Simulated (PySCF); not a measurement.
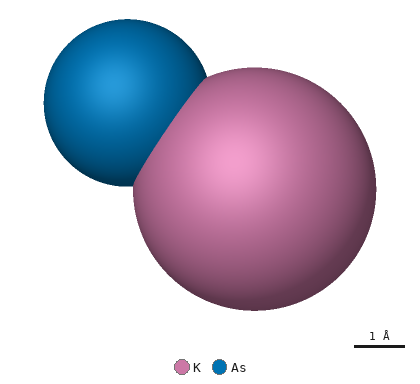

A diatomic species, drawn at its PBE0/pcseg-1 (UKS) bond length. State: neutral, triplet. Singly occupied orbitals: π↑↑. Program: PySCF 2.14.0; non-relativistic.

Give the equilibrium distance, the harmonic wavenumber and the dissociation energy to ground-configuration atoms with B2PLYP/3-21G (UKS); HF/3-21G (ROHF); PBE0/pcseg-1 (UKS).

The species is KAs.

| level | r_e (Å) | ω_e (cm⁻¹) | D_e (eV) |
| --- | --- | --- | --- |
| B2PLYP/3-21G (UKS) | 3.313 | 146 | 0.80 |
| HF/3-21G (ROHF) | 3.320 | 158 | −0.18 |
| PBE0/pcseg-1 (UKS) | 3.110 | 169 | 1.27 |

The determinant isn't a pure spin state (⟨S²⟩ up to 2.16).
